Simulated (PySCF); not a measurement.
**HF/6-31G(d) (spherical functions, max memory mb 40) run of C3H7NSi (SMILES C#CCN[SiH3])**

Aim: the vertical ionisation energy of C3H7NSi at HF/6-31G* (spherical functions, max memory mb 40), from 2 runs. 

The calculation is run with PySCF 2.14.0.

## Step 1: The structure to begin with

C3H7NSi has 12 atoms, charge 0, and is taken as a singlet. As SMILES, `C#CCN[SiH3]`. The coordinates come from a GFN2-xTB relaxation. This is one conformer, not always the lowest.

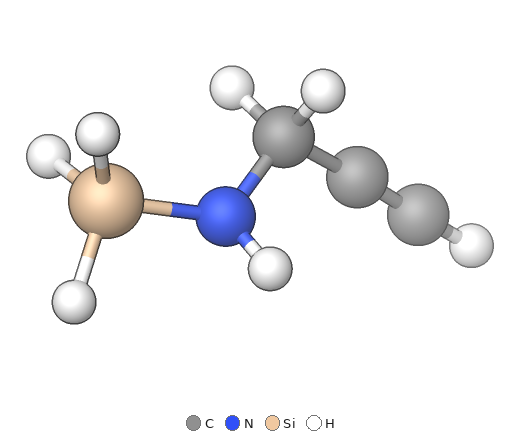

Viewed from a chosen angle; carbon grey, nitrogen blue, silicon light orange, hydrogen white.

## Step 2: A single-point energy at HF/6-31G(d) (spherical functions, max memory mb 40)

Input file job.py:

```python
from pyscf import gto

mol = gto.M(
    atom='''
C   -1.558630   2.268480   1.198220
C   -0.958100   1.241460   1.069550
C   -0.174200   0.037440   0.857370
N    0.423730   0.031640  -0.460540
Si   0.845230  -1.398840  -1.308700
H   -2.108570   3.151660   1.332510
H    0.584260  -0.030410   1.655540
H   -0.826170  -0.837410   0.938900
H    0.949750   0.875200  -0.633300
H    1.246200  -0.926670  -2.629700
H    1.935660  -2.181960  -0.702510
H   -0.359170  -2.230600  -1.317350
''',
    spin=0,
    max_memory=40,
    basis='6-31g*',
    charge=0,
    verbose=3,
)

myscf = mol.RHF()
myscf.direct_scf_tol = 1e-08
myscf.max_cycle = 60
myscf.conv_tol = 1e-08
myscf.kernel()

energy = myscf.e_tot
print('E(%s) = %.9f' % ('HF', energy))
```

Run with:

```
$ OMP_NUM_THREADS=1 python job.py
```

The program printed:

```text
converged SCF energy = -460.973022756201
E(HF) = -460.973022756
```

Wall time 8.4 s (1 thread of Arm Neoverse V1, shared host); peak memory 0.12 GiB.

## Step 3: The doublet cation at the same level

Input file job.py:

```python
from pyscf import gto

mol = gto.Mole()
mol.atom = '''
C   -1.558630   2.268480   1.198220
C   -0.958100   1.241460   1.069550
C   -0.174200   0.037440   0.857370
N    0.423730   0.031640  -0.460540
Si   0.845230  -1.398840  -1.308700
H   -2.108570   3.151660   1.332510
H    0.584260  -0.030410   1.655540
H   -0.826170  -0.837410   0.938900
H    0.949750   0.875200  -0.633300
H    1.246200  -0.926670  -2.629700
H    1.935660  -2.181960  -0.702510
H   -0.359170  -2.230600  -1.317350
'''
mol.verbose = 3
mol.charge = 1
mol.max_memory = 40
mol.basis = '6-31g*'
mol.spin = 1
mol.build()

mf = mol.UHF()
mf.max_cycle = 60
mf.direct_scf_tol = 1e-08
mf.conv_tol = 1e-08
mf.kernel()

etot = mf.e_tot
print(f'total energy: {etot:.8f} hartree')
```

Run with:

```
$ OMP_NUM_THREADS=1 python job.py
```

The program printed:

```text
converged SCF energy = -460.682022284669  <S^2> = 0.76635562  2S+1 = 2.0162893
total energy: -460.68202228 hartree
```

Run time: 14 s. Hardware: 1 thread of Arm Neoverse V1, shared host; peak memory 0.12 GiB.

## Step 4: What came out

At HF/6-31G* (spherical functions, max memory mb 40):

| quantity | value |
| --- | --- |
| singlet C3H7NSi: total energy | -460.97302 Eh |
| singlet C3H7NSi: dipole moment | 0.82 D |
| singlet C3H7NSi: HOMO energy | -10.09 eV |
| singlet C3H7NSi: LUMO energy | 3.88 eV |
| singlet C3H7NSi: HOMO–LUMO gap | 13.97 eV |
| doublet cation: total energy | -460.68202 Eh |
| doublet cation: HOMO energy (highest over α and β) | -15.25 eV |
| doublet cation: LUMO energy (lowest over α and β) | -5.78 eV |
| doublet cation: ⟨S²⟩ | 0.766 |
| vertical ionisation energy (to the doublet cation) | 7.919 eV |

In words: Removing an electron at fixed nuclei costs 7.92 eV (764 kJ/mol). The negative HOMO energy of the first species, 10.09 eV, lies 2.17 eV above that difference. Mulliken charges (singlet C3H7NSi) run from -0.90 on N4 to +0.82 on Si5.
